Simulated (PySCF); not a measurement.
## Core-level calculation, with input and output: C$_{3}$H$_{12}$O$_{2}$Si$_{2}$

C$_{3}$H$_{12}$O$_{2}$Si$_{2}$, computed with delta-SCF UKS SCAN, pcX-2 on the ionised atom, pcseg-1 elsewhere, spin-free X2C (PySCF 2.14.0).

Figures and captions count atoms from 1; the log counts them from 0 in places.

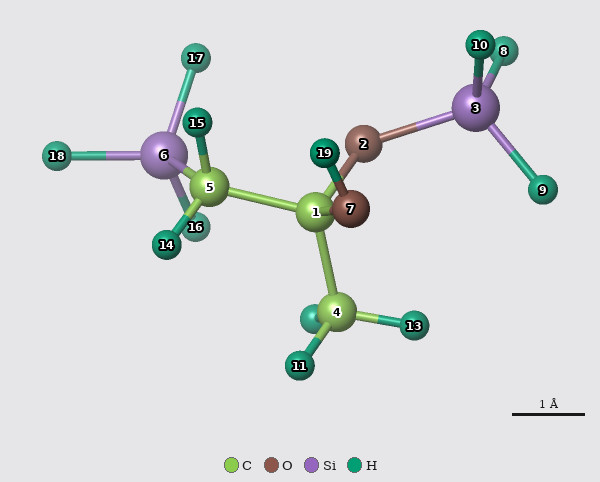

Fig. 1: The input geometry (ball-and-stick view, seen at a tilt; atoms are numbered from 1 in the order of the input). Bond lengths as drawn: C–C 1.52 to 1.53 Å, C–H 1.10 to 1.11 Å, C–O 1.40 to 1.42 Å, C–Si 1.90 Å, H–O 0.96 Å, H–Si 1.49 to 1.50 Å and O–Si 1.68 Å.

Input file
```
{"job": {"kind": "xps", "holes": 5}, "charge": 0, "multiplicity": 1}
C      0.335595     0.268984    -0.419662
O     -0.666376     0.536736     0.543860
Si    -1.370199     2.051360     0.715301
C     -0.311269    -0.147925    -1.728756
C      1.233724    -0.812412     0.177013
Si     0.302033    -2.228678     1.025027
O      1.051119     1.443867    -0.696881
H     -2.514896     1.822895     1.639006
H     -1.869436     2.595504    -0.581756
H     -0.435314     3.035632     1.338459
H      0.458987    -0.362757    -2.481902
H     -0.937933    -1.037034    -1.581971
H     -0.941705     0.671713    -2.100942
H      1.918934    -1.200564    -0.592413
H      1.859315    -0.353599     0.964743
H     -0.808643    -2.742427     0.168061
H     -0.241493    -1.804841     2.346400
H      1.265407    -3.351534     1.254619
H      1.650222     1.612304     0.040309
```

The first line tells a small driver script what to run in PySCF; the rest is the geometry in Å.

Run on 1 CPU thread, shared host.

Command:
```bash
OMP_NUM_THREADS=1 python <driver script> task.json out
```

What the program printed
```
ground state, core basis on atom 0 (C), 197 functions
  cycle   1  E = -851.90808301  |g| = 9.03e-01
  cycle   2  E = -851.59968747  |g| = 1.52e+00
  cycle   3  E = -852.06192235  |g| = 2.04e-01
  cycle   4  E = -852.06974740  |g| = 7.55e-02
  cycle   5  E = -852.07074133  |g| = 3.03e-02
  cycle   6  E = -852.07090678  |g| = 7.37e-03
  cycle   7  E = -852.07092164  |g| = 1.38e-03
  cycle   8  E = -852.07092135  |g| = 7.73e-04
  cycle   9  E = -852.07092211  |g| = 1.11e-04
  E(ground) = -852.14724436 Eh
hole in C 1s of atom 0
  cycle   1  E = -840.70553701  |g| = 1.52e+00
[... 10 cycles left out ...]
  E(ion) = -841.35128521 Eh   <S^2> = 0.7757   hole on atom = 1.000   binding energy = 293.773 eV
ground state, core basis on atom 1 (O), 197 functions
[... 6 cycles left out ...]
  E(ground) = -852.17110850 Eh
hole in O 1s of atom 1
[... 10 cycles left out ...]
  E(ion) = -832.40719489 Eh   <S^2> = 0.7635   hole on atom = 1.000   binding energy = 537.803 eV
ground state, core basis on atom 3 (C), 197 functions
[... 6 cycles left out ...]
  E(ground) = -852.14117132 Eh
hole in C 1s of atom 3
[... 11 cycles left out ...]
  E(ion) = -841.46102425 Eh   <S^2> = 0.7673   hole on atom = 1.000   binding energy = 290.622 eV
ground state, core basis on atom 4 (C), 197 functions
[... 6 cycles left out ...]
  E(ground) = -852.14228512 Eh
hole in C 1s of atom 4
[... 11 cycles left out ...]
  E(ion) = -841.47154028 Eh   <S^2> = 0.7684   hole on atom = 1.000   binding energy = 290.366 eV
ground state, core basis on atom 6 (O), 197 functions
[... 6 cycles left out ...]
  E(ground) = -852.16833763 Eh
hole in O 1s of atom 6
[... 1 cycle left out ...]
  cycle   2  E = -828.55432631  |g| = 2.78e+00
  cycle   3  E = -831.91294996  |g| = 8.12e-01
  cycle   4  E = -832.22017657  |g| = 4.15e-01
  cycle   5  E = -832.26991549  |g| = 2.22e-01
  cycle   6  E = -832.28721183  |g| = 6.35e-02
  cycle   7  E = -832.28888255  |g| = 1.72e-02
  cycle   8  E = -832.28900757  |g| = 4.43e-03
  cycle   9  E = -832.28901921  |g| = 1.37e-03
  cycle  10  E = -832.28902024  |g| = 7.51e-04
  cycle  11  E = -832.28902112  |g| = 1.84e-04
  E(ion) = -832.36476737 Eh   <S^2> = 0.7625   hole on atom = 1.000   binding energy = 538.883 eV
```

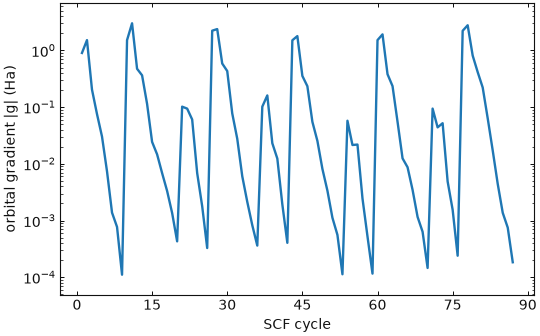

Fig. 2: Convergence of the self-consistent field: orbital gradient |g| against the SCF cycle. All cycles printed in the log are drawn one after another.

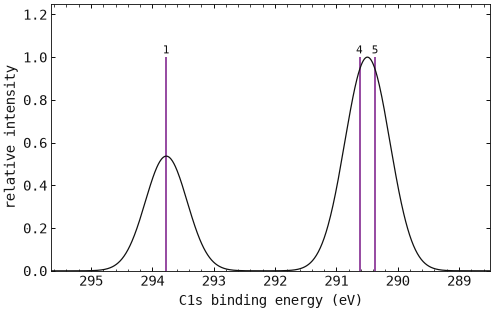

Fig. 3: C1s binding energies by ΔSCF of the atoms computed, labelled by atom number, with a Gaussian envelope of 0.8 eV full width. They run from 290.37 eV (atom 5) to 293.77 eV (atom 1).

Key numbers

- outcome: converged
- wall time: 91 s
- peak memory: 0.85 GiB

Hardware used: one thread of Arm Neoverse V1. The machine was shared with other jobs.
